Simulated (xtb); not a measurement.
**Frequency calculation of C$_{2}$H$_{10}$AlAs (part 1 of 2)**

The run: frequency calculation of C$_{2}$H$_{10}$AlAs, SMILES C[AsH+](C)[AlH3-]. Method and program: GFN2-xTB (xtb 6.7.1).

The geometry was optimised with GFN2-xTB.

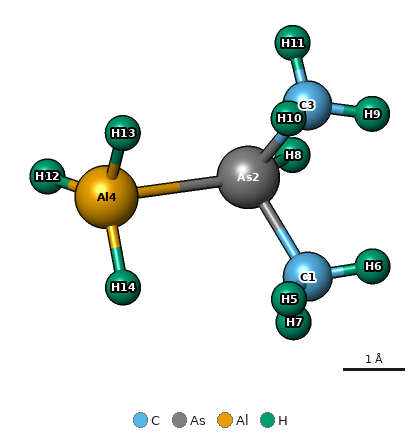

*The input geometry (ball-and-stick view, seen at a tilt; atoms are numbered from 1 in the order of the input). Sticks mark near contacts.*

**Input (coord)**
```
$coord
     -2.215666086601      2.203987579151     -1.302928368407  c
     -0.808878370385     -0.063986126580      1.262072489593  as
      2.496630566811      1.548951812572      1.677131935605  c
      0.071941873565     -4.352965230814     -1.063235506759  al
     -1.324074403742      1.756084693092     -3.108145940739  h
     -1.861531410846      4.181113537041     -0.843328077637  h
     -4.244060314252      1.903010899282     -1.498703994918  h
     -2.058932201825      1.162842970788      3.508295447629  h
      2.329408702042      3.598133027594      1.813116627533  h
      3.650459543985      1.069018068701      0.036301638854  h
      3.443893581302      0.829797638584      3.358874802955  h
     -1.284692511304     -6.333322620377      0.654601129570  h
      3.028021553055     -4.043409194339     -0.903988286237  h
     -1.222558316327     -3.459257054695     -3.590044999780  h
$end
```

**File xtb.inp**
```
$chrg 0
$spin 0
$symmetry
   desy=0.001
$end
```

Run on 1 thread of Intel Xeon @ 2.70GHz, 189 GiB of memory available, shared host.

Launched with:
```bash
xtb coord --hess -I xtb.inp --parallel 1 | tee coord.out
```

**What the program printed**
```
* xtb version 6.7.1
   ID    Z sym.   atoms
    1    6 c      1, 3
    2   33 as     2
    3   13 al     4
    4    1 h      5-14

           -------------------------------------------------
          |                Calculation Setup                |
           -------------------------------------------------

          program call               : xtb coord --hess -I xtb.inp --parallel 1
          coordinate file            : coord
          omp threads                :                     1

           -------------------------------------------------
          |                 G F N 2 - x T B                 |
           -------------------------------------------------

      * Hamiltonian:
        H0-scaling (s, p, d)           1.850000    2.230000    2.230000
        zeta-weighting                 0.500000
      * Dispersion:
        s8                             2.700000
        a1                             0.520000
        a2                             5.000000
        s9                             5.000000
      * Repulsion:
        kExp                           1.500000    1.000000
        rExp                           1.000000
      * Coulomb:
        alpha                          2.000000
        third order                    shell-resolved
        anisotropic                    true
        a3                             3.000000
        a5                             4.000000
        cn-shift                       1.200000
        cn-exp                         4.000000
        max-rad                        5.000000

          ...................................................
          :                      SETUP                      :
          :.................................................:
          :  # basis functions                  38          :
          :  # atomic orbitals                  36          :
          :  # shells                           20          :
          :  # electrons                        26          :
          :  max. iterations                   250          :
          :  Hamiltonian                  GFN2-xTB          :
          :  restarted?                      false          :
          :  GBSA solvation                  false          :
          :  PC potential                    false          :
          :  electronic temp.          300.0000000     K    :
          :  accuracy                    1.0000000          :
          :  -> integral cutoff          0.2500000E+02      :
          :  -> integral neglect         0.1000000E-07      :
          :  -> SCF convergence          0.1000000E-05 Eh   :
          :  -> wf. convergence          0.1000000E-03 e    :
          :  Broyden damping             0.4000000          :
          :  net charge                          0          :
          :  unpaired electrons                  0          :
          ...................................................

 iter      E             dE          RMSdq      gap      omega  full diag
   1    -12.8254018 -0.128254E+02  0.109E+01    4.52       0.0  T
   2    -12.9200435 -0.946417E-01  0.808E+00    4.84       1.0  T
   3    -12.9272930 -0.724942E-02  0.549E+00    5.14       1.0  T
   4    -12.9435671 -0.162741E-01  0.190E+00    5.01       1.0  T
   5    -12.9449154 -0.134835E-02  0.173E+00    5.12       1.0  T
   6    -12.9463780 -0.146262E-02  0.272E-01    5.09       1.0  T
   7    -12.9464435 -0.655172E-04  0.110E-01    5.12       1.0  T
   8    -12.9464423  0.127271E-05  0.950E-02    5.13       1.0  T
   9    -12.9464530 -0.106929E-04  0.277E-02    5.13       1.0  T
  10    -12.9464532 -0.261763E-06  0.110E-02    5.13       2.4  T
  11    -12.9464533 -0.106179E-06  0.291E-03    5.13       9.2  T
  12    -12.9464533 -0.213586E-07  0.392E-04    5.13      68.2  T
  13    -12.9464533 -0.207621E-09  0.220E-04    5.13     121.6  T

   *** convergence criteria satisfied after 13 iterations ***

         #    Occupation            Energy/Eh            Energy/eV
      -------------------------------------------------------------
         1        2.0000           -0.6288177             -17.1110
       ...           ...                  ...                  ...
         7        2.0000           -0.4920489             -13.3893
         8        2.0000           -0.4917184             -13.3803
         9        2.0000           -0.4512972             -12.2804
        10        2.0000           -0.4486314             -12.2079
        11        2.0000           -0.4057659             -11.0415
        12        2.0000           -0.3957001             -10.7675
        13        2.0000           -0.3916733             -10.6580 (HOMO)
        14                         -0.2031871              -5.5290 (LUMO)
        15                         -0.1982878              -5.3957
        16                         -0.1717870              -4.6746
        17                         -0.1567642              -4.2658
        18                         -0.1466578              -3.9908
       ...                                ...                  ...
        36                          1.4836486              40.3721
      -------------------------------------------------------------
                  HL-Gap            0.1884862 Eh            5.1290 eV
             Fermi-level           -0.2974302 Eh           -8.0935 eV

 SCC (total)                   0 d,  0 h,  0 min,  0.015 sec
 SCC setup                      ...        0 min,  0.000 sec (  0.951%)
 Dispersion                     ...        0 min,  0.000 sec (  0.597%)
 classical contributions        ...        0 min,  0.000 sec (  0.190%)
 integral evaluation            ...        0 min,  0.002 sec ( 14.789%)
 iterations                     ...        0 min,  0.008 sec ( 53.047%)
 molecular gradient             ...        0 min,  0.004 sec ( 29.292%)
 printout                       ...        0 min,  0.000 sec (  1.030%)

         :::::::::::::::::::::::::::::::::::::::::::::::::::::
         ::                     SUMMARY                     ::
         :::::::::::::::::::::::::::::::::::::::::::::::::::::
         :: total energy             -12.810539078662 Eh    ::
         :: gradient norm              0.000160852857 Eh/a0 ::
         :: HOMO-LUMO gap              5.128971580782 eV    ::
         ::.................................................::
         :: SCC energy               -12.946427775963 Eh    ::
         :: -> isotropic ES            0.035029073824 Eh    ::
         :: -> anisotropic ES          0.009594400440 Eh    ::
         :: -> anisotropic XC         -0.000850885855 Eh    ::
         :: -> dispersion             -0.009219057511 Eh    ::
         :: repulsion energy           0.135888697301 Eh    ::
         :: add. restraining           0.000000000000 Eh    ::
         :: total charge               0.000000000000 e     ::
         :::::::::::::::::::::::::::::::::::::::::::::::::::::

           -------------------------------------------------
          |                Numerical Hessian                |
           -------------------------------------------------
step length          :   0.00500
SCC accuracy         :   0.30000
Hessian scale factor :   1.00000
frozen atoms in %    :   0.00000    0
RMS gradient         :   0.00016
estimated CPU  time      0.02 min

writing file <hessian>.

 projected vibrational frequencies (cm⁻¹)
eigval :       -0.00    -0.00     0.00     0.00     0.00     0.00
eigval :      -89.91    70.97    93.24   143.13   154.83   197.18
eigval :      227.78   372.77   396.59   573.23   585.37   637.40
eigval :      640.44   730.04   732.38   743.26   762.55   852.15
eigval :      877.68   882.64  1292.94  1300.72  1427.91  1436.75
eigval :     1440.60  1446.80  1640.60  1642.95  1700.94  1871.97
eigval :     2963.76  2965.75  2969.00  2971.33  2981.74  2986.04
           -------------------------------------------------
          |                Property Printout                |
           -------------------------------------------------

    * Orbital Energies and Occupations

         #    Occupation            Energy/Eh            Energy/eV
      -------------------------------------------------------------
         1        2.0000           -0.6288168             -17.1110
         2        2.0000           -0.6043288             -16.4446
         3        2.0000           -0.5882674             -16.0076
         4        2.0000           -0.5116471             -13.9226
         5        2.0000           -0.5050318             -13.7426
         6        2.0000           -0.4941191             -13.4457
         7        2.0000           -0.4920483             -13.3893
         8        2.0000           -0.4917186             -13.3803
         9        2.0000           -0.4512967             -12.2804
        10        2.0000           -0.4486310             -12.2079
        11        2.0000           -0.4057649             -11.0414
        12        2.0000           -0.3956998             -10.7675
        13        2.0000           -0.3916729             -10.6580 (HOMO)
        14                         -0.2031861              -5.5290 (LUMO)
        15                         -0.1982868              -5.3957
        16                         -0.1717863              -4.6745
        17                         -0.1567634              -4.2657
        18                         -0.1466570              -3.9907
        19                         -0.0784808              -2.1356
        20                         -0.0420626              -1.1446
        21                          0.0279238               0.7598
        22                          0.0978740               2.6633
        23                          0.1275130               3.4698
        24                          0.1451803               3.9506
       ...                                ...                  ...
        36                          1.4836492              40.3721
      -------------------------------------------------------------
                  HL-Gap            0.1884868 Eh            5.1290 eV
             Fermi-level           -0.2974295 Eh           -8.0935 eV

     #   Z          covCN         q      C6AA      α(0)
     1   6 c        3.693    -0.130    23.189     6.890
     2  33 as       3.649     0.048   212.787    26.731
     3   6 c        3.693    -0.130    23.189     6.890
     4  13 al       3.460     0.396    92.762    19.626
     5   1 h        0.926     0.069     2.097     2.265
     6   1 h        0.925     0.065     2.137     2.286
     7   1 h        0.925     0.064     2.147     2.292
     8   1 h        0.971    -0.003     3.103     2.753
     9   1 h        0.925     0.065     2.137     2.286
    10   1 h        0.926     0.069     2.097     2.265
    11   1 h        0.925     0.064     2.147     2.292
    12   1 h        0.878    -0.191    10.166     4.992
    13   1 h        0.874    -0.194    10.425     5.055
    14   1 h        0.874    -0.194    10.424     5.055

 Mol. C6AA /au·bohr⁶  :       2869.267322
 Mol. C8AA /au·bohr⁸  :     116403.191962
 Mol. α(0) /au        :         91.676260

Wiberg/Mayer (AO) data.
largest (>0.10) Wiberg bond orders for each atom

 ---------------------------------------------------------------------------
     #   Z sym  total        # sym  WBO       # sym  WBO       # sym  WBO
```
